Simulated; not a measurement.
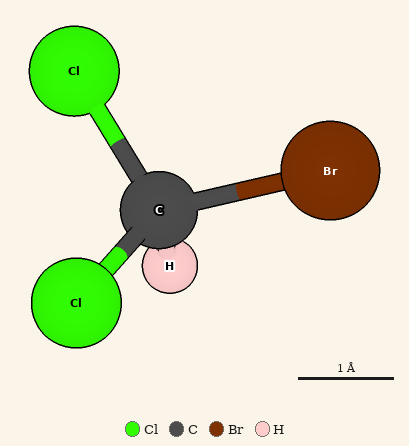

Fig. 1: The input geometry (ball-and-stick view, seen at a tilt). Bond lengths as drawn: Br–C 1.97 Å, C–Cl 1.78 Å and C–H 1.08 Å.

Frequency calculation, with input and output: CHBrCl$_{2}$

The run: frequency calculation of CHBrCl$_{2}$. Method and program: B3LYP/6-31G*, RKS.

The geometry was optimised with B3LYP/6-31G*. Figures and captions count atoms from 1; the log counts them from 0 in places.

**Input**
```yaml
crystal:
  periodic: [false, false, false]
  atoms:
    - {symbol: Cl, position_ang: [-0.551172, 0.162388, 1.676647]}
    - {symbol: C, position_ang: [0.081647, 0.086823, 0.012571]}
    - {symbol: Cl, position_ang: [1.240181, -1.251383, -0.193168]}
    - {symbol: Br, position_ang: [-1.375351, -0.013523, -1.307413]}
    - {symbol: H, position_ang: [0.604694, 1.015686, -0.188646]}
basis:
  gaussian: {orbitals: "6-31G*"}
hamiltonian: {xc: {name: B3LYP}}
phonons: {temperatures: {t_min: 298.15, t_max: 298.15, t_step: 1}}
```

Command:
```bash
dft run input.yaml --threads 1 --pin off --max-ram 3480MiB --events-out events.jsonl --progress --plain --runs-dir runs
```

**What the program printed**
```
Functional definition: B3LYP
  name "B3LYP"
  parameter a0 = 0.2
  parameter ax = 0.72
  parameter ac = 0.81
  exchange = (1 - a0 - ax)*slater_x + ax*b88_x + a0*exact_x
  correlation = (1 - ac)*vwn_rpa_c + ac*lyp_c
930 factors; integrals over basis functions are off by at most 3.6e-4 eV
mean field evaluation 1: about -96136.5971 eV, gradient 1.0e1 eV
mean field evaluation 2: about -96136.7759 eV, gradient 5.4e0 eV
mean field evaluation 4: about -96136.8416 eV, gradient 8.4e-1 eV
mean field evaluation 8: about -96136.8551 eV, gradient 1.9e-2 eV
mean field -96136.85513929 eV, -3532.9642624679 hartree, gradient 1.5e-5 eV, S^2 0.000000; 0 other end points of the search recorded, 0 dependent functions left out
the calculation of the forces begins
reference -96136.85534586 eV, -3532.9642700595 hartree; 38, 38 occupied and 52, 52 virtual orbitals, 930 factors
these checks for a lower state are left out or cut short: stability, starts, cluster_reference, orbital_swaps, neighbouring_geometries, increment
930 factors; integrals over basis functions are off by at most 3.6e-4 eV
mean field evaluation 16: about -96136.8438 eV, gradient 1.0e-1 eV
mean field -96136.85512264 eV, -3532.9642618563 hartree, gradient 1.6e-6 eV, S^2 0.000000; 0 other end points of the search recorded, 0 dependent functions left out
[... from here on the field's lines of each further geometry are left out, up to the last ...]
the calculation of the forces begins
reference -96136.85528423 eV, -3532.9642677945 hartree; 38, 38 occupied and 52, 52 virtual orbitals, 930 factors
these checks for a lower state are left out or cut short: stability, starts, cluster_reference, orbital_swaps, neighbouring_geometries, increment
930 factors; integrals over basis functions are off by at most 3.6e-4 eV
mean field evaluation 128: about -96136.8551 eV, gradient 1.1e-6 eV
mean field -96136.85507794 eV, -3532.9642602134 hartree, gradient 1.1e-6 eV, S^2 0.000000; 0 other end points of the search recorded, 0 dependent functions left out
the calculation of the forces begins
reference -96136.85528451 eV, -3532.9642678047 hartree; 38, 38 occupied and 52, 52 virtual orbitals, 930 factors
Total energy: -96136.85534586 eV, -3532.9642700595 hartree
Atom 0 at    -0.551172     0.162388     1.676647 Å, force    -0.000009     0.000007    -0.000014 eV/Å
Atom 1 at     0.081647     0.086823     0.012571 Å, force     0.000097     0.000136    -0.000009 eV/Å
Atom 2 at     1.240181    -1.251383    -0.193168 Å, force    -0.000009     0.000007    -0.000014 eV/Å
Atom 3 at    -1.375351    -0.013523    -1.307413 Å, force    -0.000020    -0.000017    -0.000007 eV/Å
Atom 4 at     0.604694     1.015686    -0.188646 Å, force    -0.000059    -0.000133     0.000044 eV/Å
Dipole moment:     0.124639     0.212657    -0.041382 e Å
Vibrations: 211.08 217.30 328.16 591.16 700.80 739.92 1213.74 1263.84 3208.36 cm⁻¹, zero-point energy 0.525344 eV
```

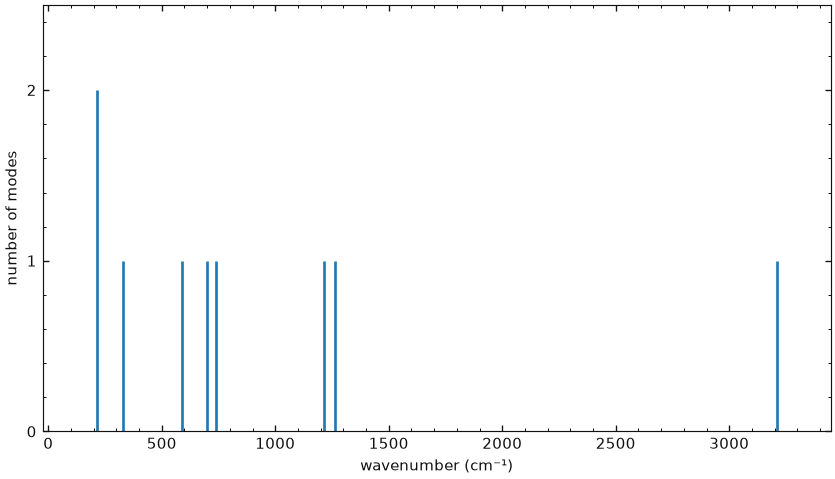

Fig. 2: Harmonic vibrational wavenumbers from the force constants; neighbouring modes closer than 14 cm⁻¹ are counted in one stick. 9 modes from 211 to 3208 cm⁻¹, none imaginary.

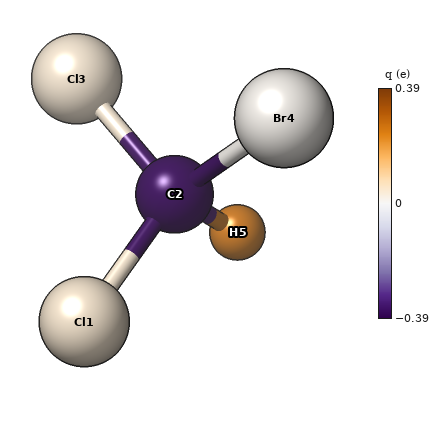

Fig. 3: Mulliken charges, as the colour of each atom (ball-and-stick view, seen at a tilt; atoms are numbered from 1 in the order of the input). By element: Cl +0.04, C −0.37, Br +0.01 and H +0.27 e.

**Key numbers**

```tsv
quantity	value
outcome	converged
total energy	−3532.964270 hartree
basis functions	90
largest force	0.000 eV/Å
zero-point energy	0.019306 hartree
dipole moment	1.20 D
wavenumbers, lowest and highest	211 and 3208 cm⁻¹
hardware	1 thread of Arm Neoverse V1, 24 GiB of memory available, shared host
wall time	64 s
peak memory	0.2 GiB
```
